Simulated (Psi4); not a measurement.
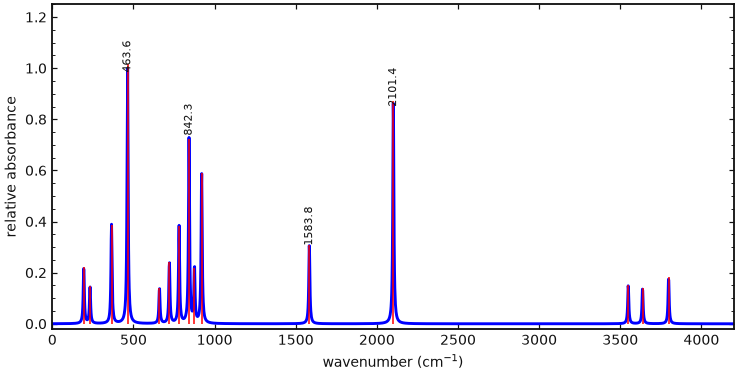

Unscaled harmonic wavenumbers and double-harmonic intensities, B3LYP/def2-TZVP (dispersion D3(BJ)) in Psi4, at a geometry relaxed at this level, isolated molecule. Modes within 2 cm⁻¹ of each other count as one line, with their intensities summed. Lorentzian lines of 8 cm⁻¹ full width. Close modes add up in the curve.

Whose IR spectrum is this?
A. C₂H₅Al, SMILES C=[CH][AlH2], singlet
B. SiNH₄O, SMILES N[SiH]O, doublet
C. C₂H₄BCl, SMILES C=CBCl

Option B. It has its most intense lines at 463.6, 2101.4 and 842.3 cm⁻¹.

Run times: 3 timed runs behind this (inputs of 7 to 8 atoms) needed 4.8 to 7.6 min of wall time each, on one thread of Intel Xeon 6975P-C (Granite Rapids). The hosts were shared with other jobs.
